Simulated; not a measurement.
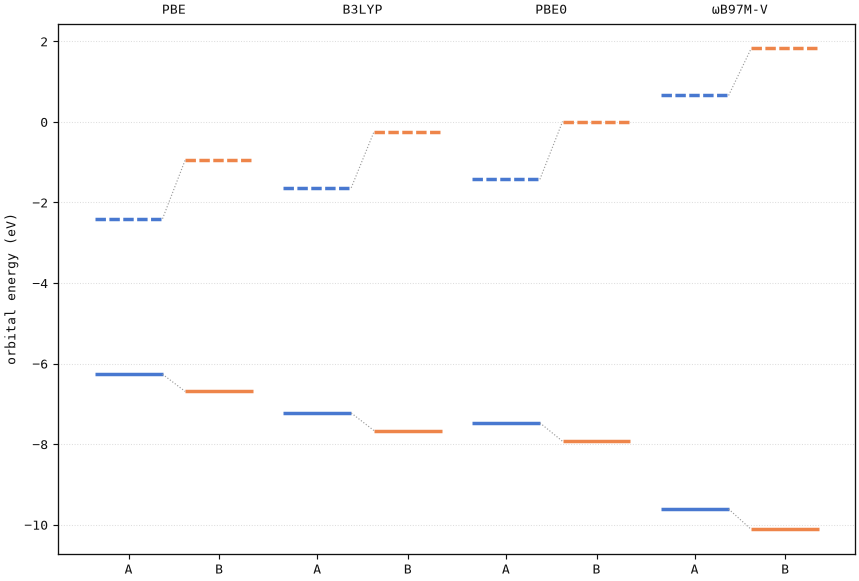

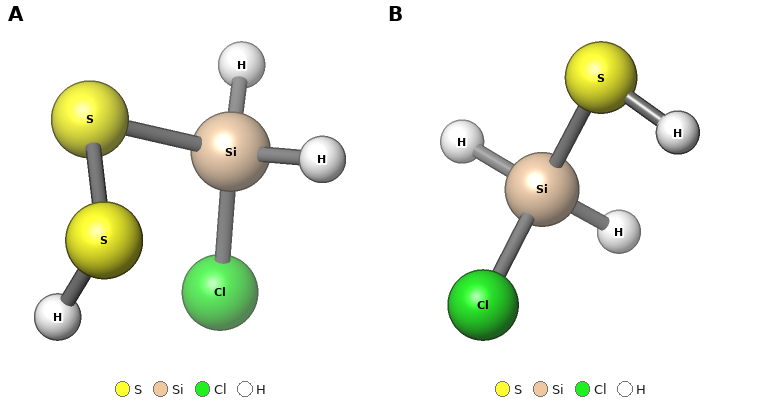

One change: A, SiH₃S₂Cl (SMILES SS[SiH2]Cl), becomes B, SiH₃SCl (SMILES S[SiH2]Cl). SH on S is replaced by H. HOMO (solid) and LUMO (dashed) computed in def2-TZVPP at PBE0-D4/def2-TZVP geometries, both minima by their frequencies, gas phase. Empty levels above zero depend strongly on the basis.

Question: What does the change do to HOMO and LUMO?

Answer: PBE: the HOMO falls by 0.43 eV, the LUMO rises by 1.46 eV, and the separation goes from 3.86 to 5.75 eV. B3LYP: the HOMO falls by 0.43 eV, the LUMO rises by 1.38 eV, and the separation goes from 5.59 to 7.41 eV. PBE0: the HOMO falls by 0.46 eV, the LUMO rises by 1.43 eV, and the separation goes from 6.05 to 7.94 eV. ωB97M-V: the HOMO falls by 0.51 eV, the LUMO rises by 1.17 eV, and the separation goes from 10.27 to 11.94 eV.

Question: Do the functionals agree on the effect?

Answer: They agree on the direction for both levels; the HOMO shift lies between −0.51 and −0.43 eV and the LUMO shift between 1.17 and 1.46 eV, while the separations themselves differ by up to 6.4 eV between functionals.

Known limits of this run: one conformer of each flexible molecule.
